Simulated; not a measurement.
Run report: AlNH4O, molecular dynamics (part 1 of 3)

System: AlNH4O.
Method: RKS PBE/6-31G*.

It belongs to a series of runs on one base structure; here: dynamics from the highest image of the converged band.

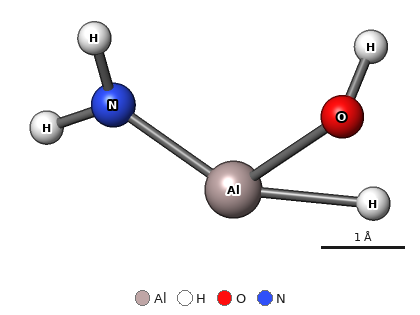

The structure as given in the input (ball-and-stick view, seen at a tilt). Sticks mark near contacts. Bond lengths as drawn: Al–H 1.72 Å, Al–N 1.81 Å, Al–O 1.90 Å, H–N 1.02 Å and H–O 0.99 Å.

Input
```yaml
crystal:
  periodic: [false, false, false]
  atoms:
    - { symbol: Al, position_ang: [-0.343326, -0.155381, 0.64184] }
    - { symbol: H, position_ang: [1.161197, -0.482282, 1.415995] }
    - { symbol: O, position_ang: [1.484336, 0.20125, 0.243547] }
    - { symbol: H, position_ang: [1.923718, -0.415014, -0.39254] }
    - { symbol: "N", position_ang: [-1.380599, -0.118074, -0.835013] }
    - { symbol: H, position_ang: [-2.382712, -0.314581, -0.84547] }
    - { symbol: H, position_ang: [-1.102214, 0.332181, -1.710858] }
basis:
  gaussian: { orbitals: "6-31G*" }
hamiltonian:
  xc: pbe
md:
  timestep: 0.5
  n_steps: 200
  ensemble: nve
  temperature: 300.0
  initial_velocities: maxwell_boltzmann
  seed: 8275
```

Command:
```bash
dft run input.yaml --threads 1 --pin off --max-ram 2048MiB --backend cpu --events-out ev --progress --plain --runs-dir out
```

The program's output
```
Engine: dft, aarch64-unknown-linux-gnu
Functional definition: PBE
  parameter kappa = 0.804
  parameter beta = 0.06672455060314922
  exchange = pbe_x(kappa = kappa, mu = beta*pi^2/3)
  correlation = pbe_c(beta = beta)
703 factors; their error is unknown
mean field evaluation 1: about -10175.6029 eV, gradient 8.5e1 eV
mean field evaluation 2: about -10089.9606 eV, gradient 1.9e2 eV
mean field evaluation 4: about -10186.8112 eV, gradient 3.7e1 eV
mean field evaluation 8: about -10189.9727 eV, gradient 3.2e-1 eV
mean field evaluation 16: about -10189.9497 eV, gradient 3.8e-5 eV
mean field -10189.94966265 eV, -374.4737431064 hartree, gradient 3.8e-5 eV, S^2 0.000000; 0 other end points of the search recorded, 0 dependent functions left out
the calculation of the forces begins
reference -10189.94969891 eV, -374.4737444389 hartree; 16, 16 occupied and 41, 41 virtual orbitals, 703 factors
md step     0: t =     0.00 fs  T =   300.0 K  F+E_penalty+E_count = -10189.94966265 eV  E_kin = 0.193890 eV  conserved = -10189.75577265 eV  (26 SCF iters)
these checks for a lower state are left out or cut short: starts, cluster_reference, orbital_swaps, neighbouring_geometries, increment
703 factors; their error is unknown
mean field -10189.94895951 eV, -374.4737172666 hartree, gradient 6.3e-6 eV, S^2 0.000000; 0 other end points of the search recorded, 0 dependent functions left out
the calculation of the forces begins
reference -10189.94899571 eV, -374.4737185967 hartree; 16, 16 occupied and 41, 41 virtual orbitals, 703 factors
md step     1: t =     0.50 fs  T =   298.9 K  F+E_penalty+E_count = -10189.94895951 eV  E_kin = 0.193196 eV  conserved = -10189.75576336 eV  (30 SCF iters)
[... from here on the SCF iterations and repeated set-up lines of each step are left out, up to the last step ...]
md step     2: t =     1.00 fs  T =   296.4 K  F+E_penalty+E_count = -10189.94732264 eV  E_kin = 0.191590 eV  conserved = -10189.75573284 eV  (29 SCF iters)
md step     3: t =     1.50 fs  T =   293.3 K  F+E_penalty+E_count = -10189.94524760 eV  E_kin = 0.189561 eV  conserved = -10189.75568613 eV  (29 SCF iters)
md step     4: t =     2.00 fs  T =   290.7 K  F+E_penalty+E_count = -10189.94348569 eV  E_kin = 0.187854 eV  conserved = -10189.75563150 eV  (30 SCF iters)
md step     5: t =     2.50 fs  T =   289.9 K  F+E_penalty+E_count = -10189.94291272 eV  E_kin = 0.187335 eV  conserved = -10189.75557741 eV  (30 SCF iters)
md step     6: t =     3.00 fs  T =   292.2 K  F+E_penalty+E_count = -10189.94439455 eV  E_kin = 0.188865 eV  conserved = -10189.75552982 eV  (29 SCF iters)
md step     7: t =     3.50 fs  T =   298.9 K  F+E_penalty+E_count = -10189.94869324 eV  E_kin = 0.193203 eV  conserved = -10189.75549054 eV  (30 SCF iters)
md step     8: t =     4.00 fs  T =   311.0 K  F+E_penalty+E_count = -10189.95644066 eV  E_kin = 0.200984 eV  conserved = -10189.75545711 eV  (29 SCF iters)
md step     9: t =     4.50 fs  T =   329.2 K  F+E_penalty+E_count = -10189.96818055 eV  E_kin = 0.212756 eV  conserved = -10189.75542441 eV  (28 SCF iters)
md step    10: t =     5.00 fs  T =   354.4 K  F+E_penalty+E_count = -10189.98445374 eV  E_kin = 0.229065 eV  conserved = -10189.75538882 eV  (29 SCF iters)
md step    11: t =     5.50 fs  T =   387.6 K  F+E_penalty+E_count = -10190.00587077 eV  E_kin = 0.250519 eV  conserved = -10189.75535172 eV  (29 SCF iters)
md step    12: t =     6.00 fs  T =   429.8 K  F+E_penalty+E_count = -10190.03310537 eV  E_kin = 0.277780 eV  conserved = -10189.75532535 eV  (29 SCF iters)
md step    13: t =     6.50 fs  T =   481.8 K  F+E_penalty+E_count = -10190.06673087 eV  E_kin = 0.311394 eV  conserved = -10189.75533709 eV  (29 SCF iters)
md step    14: t =     7.00 fs  T =   543.7 K  F+E_penalty+E_count = -10190.10684185 eV  E_kin = 0.351412 eV  conserved = -10189.75542969 eV  (29 SCF iters)
md step    15: t =     7.50 fs  T =   614.0 K  F+E_penalty+E_count = -10190.15246125 eV  E_kin = 0.396807 eV  conserved = -10189.75565397 eV  (29 SCF iters)
md step    16: t =     8.00 fs  T =   688.2 K  F+E_penalty+E_count = -10190.20085660 eV  E_kin = 0.444812 eV  conserved = -10189.75604498 eV  (30 SCF iters)
md step    17: t =     8.50 fs  T =   759.0 K  F+E_penalty+E_count = -10190.24713412 eV  E_kin = 0.490564 eV  conserved = -10189.75656962 eV  (27 SCF iters)
md step    18: t =     9.00 fs  T =   816.6 K  F+E_penalty+E_count = -10190.28484902 eV  E_kin = 0.527790 eV  conserved = -10189.75705875 eV  (29 SCF iters)
md step    19: t =     9.50 fs  T =   853.0 K  F+E_penalty+E_count = -10190.30851566 eV  E_kin = 0.551318 eV  conserved = -10189.75719794 eV  (30 SCF iters)
md step    20: t =    10.00 fs  T =   868.4 K  F+E_penalty+E_count = -10190.31794156 eV  E_kin = 0.561229 eV  conserved = -10189.75671272 eV  (29 SCF iters)
md step    21: t =    10.50 fs  T =   875.5 K  F+E_penalty+E_count = -10190.32157090 eV  E_kin = 0.565809 eV  conserved = -10189.75576173 eV  (29 SCF iters)
md step    22: t =    11.00 fs  T =   895.1 K  F+E_penalty+E_count = -10190.33360418 eV  E_kin = 0.578508 eV  conserved = -10189.75509605 eV  (28 SCF iters)
md step    23: t =    11.50 fs  T =   940.7 K  F+E_penalty+E_count = -10190.36340024 eV  E_kin = 0.607958 eV  conserved = -10189.75544272 eV  (29 SCF iters)
md step    24: t =    12.00 fs  T =  1004.4 K  F+E_penalty+E_count = -10190.40580849 eV  E_kin = 0.649161 eV  conserved = -10189.75664709 eV  (29 SCF iters)
md step    25: t =    12.50 fs  T =  1061.0 K  F+E_penalty+E_count = -10190.44354075 eV  E_kin = 0.685727 eV  conserved = -10189.75781327 eV  (29 SCF iters)
md step    26: t =    13.00 fs  T =  1085.2 K  F+E_penalty+E_count = -10190.45963719 eV  E_kin = 0.701394 eV  conserved = -10189.75824277 eV  (30 SCF iters)
md step    27: t =    13.50 fs  T =  1067.1 K  F+E_penalty+E_count = -10190.44757824 eV  E_kin = 0.689680 eV  conserved = -10189.75789794 eV  (30 SCF iters)
md step    28: t =    14.00 fs  T =  1013.8 K  F+E_penalty+E_count = -10190.41232084 eV  E_kin = 0.655190 eV  conserved = -10189.75713059 eV  (31 SCF iters)
md step    29: t =    14.50 fs  T =   942.5 K  F+E_penalty+E_count = -10190.36546024 eV  E_kin = 0.609162 eV  conserved = -10189.75629849 eV  (31 SCF iters)
md step    30: t =    15.00 fs  T =   873.2 K  F+E_penalty+E_count = -10190.31992658 eV  E_kin = 0.564322 eV  conserved = -10189.75560473 eV  (31 SCF iters)
md step    31: t =    15.50 fs  T =   822.6 K  F+E_penalty+E_count = -10190.28674378 eV  E_kin = 0.531624 eV  conserved = -10189.75511990 eV  (31 SCF iters)
md step    32: t =    16.00 fs  T =   802.9 K  F+E_penalty+E_count = -10190.27374337 eV  E_kin = 0.518890 eV  conserved = -10189.75485353 eV  (30 SCF iters)
md step    33: t =    16.50 fs  T =   820.7 K  F+E_penalty+E_count = -10190.28525470 eV  E_kin = 0.530443 eV  conserved = -10189.75481138 eV  (31 SCF iters)
md step    34: t =    17.00 fs  T =   877.2 K  F+E_penalty+E_count = -10190.32192940 eV  E_kin = 0.566906 eV  conserved = -10189.75502347 eV  (30 SCF iters)
md step    35: t =    17.50 fs  T =   966.6 K  F+E_penalty+E_count = -10190.38028060 eV  E_kin = 0.624738 eV  conserved = -10189.75554232 eV  (30 SCF iters)
md step    36: t =    18.00 fs  T =  1076.3 K  F+E_penalty+E_count = -10190.45198821 eV  E_kin = 0.695584 eV  conserved = -10189.75640464 eV  (27 SCF iters)
md step    37: t =    18.50 fs  T =  1185.3 K  F+E_penalty+E_count = -10190.52358971 eV  E_kin = 0.766047 eV  conserved = -10189.75754318 eV  (29 SCF iters)
md step    38: t =    19.00 fs  T =  1267.6 K  F+E_penalty+E_count = -10190.57790533 eV  E_kin = 0.819254 eV  conserved = -10189.75865182 eV  (30 SCF iters)
md step    39: t =    19.50 fs  T =  1299.7 K  F+E_penalty+E_count = -10190.59909512 eV  E_kin = 0.839991 eV  conserved = -10189.75910382 eV  (29 SCF iters)
md step    40: t =    20.00 fs  T =  1274.8 K  F+E_penalty+E_count = -10190.58209851 eV  E_kin = 0.823889 eV  conserved = -10189.75820975 eV  (30 SCF iters)
md step    41: t =    20.50 fs  T =  1216.0 K  F+E_penalty+E_count = -10190.54193963 eV  E_kin = 0.785878 eV  conserved = -10189.75606206 eV  (30 SCF iters)
md step    42: t =    21.00 fs  T =  1170.8 K  F+E_penalty+E_count = -10190.51085985 eV  E_kin = 0.756663 eV  conserved = -10189.75419702 eV  (30 SCF iters)
md step    43: t =    21.50 fs  T =  1178.0 K  F+E_penalty+E_count = -10190.51575728 eV  E_kin = 0.761365 eV  conserved = -10189.75439270 eV  (30 SCF iters)
md step    44: t =    22.00 fs  T =  1233.6 K  F+E_penalty+E_count = -10190.55369928 eV  E_kin = 0.797252 eV  conserved = -10189.75644741 eV  (30 SCF iters)
md step    45: t =    22.50 fs  T =  1293.9 K  F+E_penalty+E_count = -10190.59469472 eV  E_kin = 0.836249 eV  conserved = -10189.75844618 eV  (29 SCF iters)
md step    46: t =    23.00 fs  T =  1314.0 K  F+E_penalty+E_count = -10190.60830580 eV  E_kin = 0.849248 eV  conserved = -10189.75905820 eV  (30 SCF iters)
md step    47: t =    23.50 fs  T =  1276.8 K  F+E_penalty+E_count = -10190.58361078 eV  E_kin = 0.825222 eV  conserved = -10189.75838857 eV  (29 SCF iters)
md step    48: t =    24.00 fs  T =  1194.5 K  F+E_penalty+E_count = -10190.52918031 eV  E_kin = 0.772010 eV  conserved = -10189.75717069 eV  (30 SCF iters)
md step    49: t =    24.50 fs  T =  1093.8 K  F+E_penalty+E_count = -10190.46288857 eV  E_kin = 0.706892 eV  conserved = -10189.75599664 eV  (30 SCF iters)
md step    50: t =    25.00 fs  T =  1002.1 K  F+E_penalty+E_count = -10190.40279823 eV  E_kin = 0.647659 eV  conserved = -10189.75513968 eV  (29 SCF iters)
md step    51: t =    25.50 fs  T =   940.5 K  F+E_penalty+E_count = -10190.36249365 eV  E_kin = 0.607829 eV  conserved = -10189.75466419 eV  (29 SCF iters)
md step    52: t =    26.00 fs  T =   920.8 K  F+E_penalty+E_count = -10190.34965681 eV  E_kin = 0.595097 eV  conserved = -10189.75456031 eV  (30 SCF iters)
md step    53: t =    26.50 fs  T =   945.6 K  F+E_penalty+E_count = -10190.36596710 eV  E_kin = 0.611143 eV  conserved = -10189.75482423 eV  (30 SCF iters)
md step    54: t =    27.00 fs  T =  1008.3 K  F+E_penalty+E_count = -10190.40711356 eV  E_kin = 0.651637 eV  conserved = -10189.75547693 eV  (29 SCF iters)
md step    55: t =    27.50 fs  T =  1092.6 K  F+E_penalty+E_count = -10190.46264626 eV  E_kin = 0.706131 eV  conserved = -10189.75651574 eV  (27 SCF iters)
md step    56: t =    28.00 fs  T =  1173.8 K  F+E_penalty+E_count = -10190.51640901 eV  E_kin = 0.758617 eV  conserved = -10189.75779163 eV  (29 SCF iters)
md step    57: t =    28.50 fs  T =  1223.2 K  F+E_penalty+E_count = -10190.54937216 eV  E_kin = 0.790527 eV  conserved = -10189.75884523 eV  (29 SCF iters)
md step    58: t =    29.00 fs  T =  1219.5 K  F+E_penalty+E_count = -10190.54703821 eV  E_kin = 0.788140 eV  conserved = -10189.75889824 eV  (28 SCF iters)
md step    59: t =    29.50 fs  T =  1165.8 K  F+E_penalty+E_count = -10190.51081818 eV  E_kin = 0.753426 eV  conserved = -10189.75739258 eV  (28 SCF iters)
md step    60: t =    30.00 fs  T =  1098.2 K  F+E_penalty+E_count = -10190.46481830 eV  E_kin = 0.709763 eV  conserved = -10189.75505526 eV  (28 SCF iters)
md step    61: t =    30.50 fs  T =  1067.4 K  F+E_penalty+E_count = -10190.44380419 eV  E_kin = 0.689861 eV  conserved = -10189.75394319 eV  (28 SCF iters)
md step    62: t =    31.00 fs  T =  1096.6 K  F+E_penalty+E_count = -10190.46394400 eV  E_kin = 0.708717 eV  conserved = -10189.75522732 eV  (28 SCF iters)
md step    63: t =    31.50 fs  T =  1159.2 K  F+E_penalty+E_count = -10190.50678262 eV  E_kin = 0.749187 eV  conserved = -10189.75759528 eV  (28 SCF iters)
md step    64: t =    32.00 fs  T =  1203.9 K  F+E_penalty+E_count = -10190.53711241 eV  E_kin = 0.778085 eV  conserved = -10189.75902714 eV  (29 SCF iters)
md step    65: t =    32.50 fs  T =  1195.9 K  F+E_penalty+E_count = -10190.53179929 eV  E_kin = 0.772888 eV  conserved = -10189.75891146 eV  (29 SCF iters)
md step    66: t =    33.00 fs  T =  1133.2 K  F+E_penalty+E_count = -10190.49026847 eV  E_kin = 0.732407 eV  conserved = -10189.75786144 eV  (29 SCF iters)
md step    67: t =    33.50 fs  T =  1037.1 K  F+E_penalty+E_count = -10190.42689243 eV  E_kin = 0.670247 eV  conserved = -10189.75664588 eV  (28 SCF iters)
md step    68: t =    34.00 fs  T =   934.6 K  F+E_penalty+E_count = -10190.35973680 eV  E_kin = 0.604053 eV  conserved = -10189.75568341 eV  (29 SCF iters)
md step    69: t =    34.50 fs  T =   849.0 K  F+E_penalty+E_count = -10190.30376186 eV  E_kin = 0.548686 eV  conserved = -10189.75507614 eV  (28 SCF iters)
md step    70: t =    35.00 fs  T =   795.2 K  F+E_penalty+E_count = -10190.26871731 eV  E_kin = 0.513931 eV  conserved = -10189.75478655 eV  (30 SCF iters)
md step    71: t =    35.50 fs  T =   780.7 K  F+E_penalty+E_count = -10190.25934376 eV  E_kin = 0.504573 eV  conserved = -10189.75477043 eV  (30 SCF iters)
md step    72: t =    36.00 fs  T =   805.9 K  F+E_penalty+E_count = -10190.27589368 eV  E_kin = 0.520861 eV  conserved = -10189.75503220 eV  (30 SCF iters)
md step    73: t =    36.50 fs  T =   864.1 K  F+E_penalty+E_count = -10190.31409382 eV  E_kin = 0.558479 eV  conserved = -10189.75561495 eV  (30 SCF iters)
md step    74: t =    37.00 fs  T =   941.0 K  F+E_penalty+E_count = -10190.36468797 eV  E_kin = 0.608155 eV  conserved = -10189.75653280 eV  (27 SCF iters)
md step    75: t =    37.50 fs  T =  1015.0 K  F+E_penalty+E_count = -10190.41361105 eV  E_kin = 0.655969 eV  conserved = -10189.75764248 eV  (28 SCF iters)
md step    76: t =    38.00 fs  T =  1061.7 K  F+E_penalty+E_count = -10190.44469209 eV  E_kin = 0.686196 eV  conserved = -10189.75849582 eV  (28 SCF iters)
md step    77: t =    38.50 fs  T =  1065.2 K  F+E_penalty+E_count = -10190.44679207 eV  E_kin = 0.688423 eV  conserved = -10189.75836897 eV  (28 SCF iters)
md step    78: t =    39.00 fs  T =  1032.6 K  F+E_penalty+E_count = -10190.42420742 eV  E_kin = 0.667378 eV  conserved = -10189.75682914 eV  (28 SCF iters)
md step    79: t =    39.50 fs  T =  1000.8 K  F+E_penalty+E_count = -10190.40151364 eV  E_kin = 0.646800 eV  conserved = -10189.75471355 eV  (28 SCF iters)
md step    80: t =    40.00 fs  T =  1015.0 K  F+E_penalty+E_count = -10190.40999309 eV  E_kin = 0.656004 eV  conserved = -10189.75398939 eV  (28 SCF iters)
md step    81: t =    40.50 fs  T =  1089.6 K  F+E_penalty+E_count = -10190.45979121 eV  E_kin = 0.704235 eV  conserved = -10189.75555607 eV  (28 SCF iters)
md step    82: t =    41.00 fs  T =  1191.2 K  F+E_penalty+E_count = -10190.52783924 eV  E_kin = 0.769881 eV  conserved = -10189.75795828 eV  (28 SCF iters)
md step    83: t =    41.50 fs  T =  1266.8 K  F+E_penalty+E_count = -10190.57802529 eV  E_kin = 0.818761 eV  conserved = -10189.75926388 eV  (28 SCF iters)
md step    84: t =    42.00 fs  T =  1284.3 K  F+E_penalty+E_count = -10190.58902111 eV  E_kin = 0.830029 eV  conserved = -10189.75899260 eV  (28 SCF iters)
md step    85: t =    42.50 fs  T =  1245.5 K  F+E_penalty+E_count = -10190.56278151 eV  E_kin = 0.804952 eV  conserved = -10189.75782917 eV  (29 SCF iters)
md step    86: t =    43.00 fs  T =  1174.5 K  F+E_penalty+E_count = -10190.51565866 eV  E_kin = 0.759091 eV  conserved = -10189.75656730 eV  (29 SCF iters)
md step    87: t =    43.50 fs  T =  1100.1 K  F+E_penalty+E_count = -10190.46662591 eV  E_kin = 0.711001 eV  conserved = -10189.75562507 eV  (28 SCF iters)
md step    88: t =    44.00 fs  T =  1045.0 K  F+E_penalty+E_count = -10190.43043853 eV  E_kin = 0.675352 eV  conserved = -10189.75508658 eV  (29 SCF iters)
md step    89: t =    44.50 fs  T =  1022.6 K  F+E_penalty+E_count = -10190.41578170 eV  E_kin = 0.660884 eV  conserved = -10189.75489756 eV  (29 SCF iters)
md step    90: t =    45.00 fs  T =  1037.8 K  F+E_penalty+E_count = -10190.42573847 eV  E_kin = 0.670727 eV  conserved = -10189.75501112 eV  (29 SCF iters)
```

Run time: the PBE/6-31G* dynamics run behind this (7 atoms in its input) took 4.9 min (wall time) on one thread of Arm Neoverse V1, with a peak memory of 0.097 GiB. The host was shared with other jobs. The program was a development build.
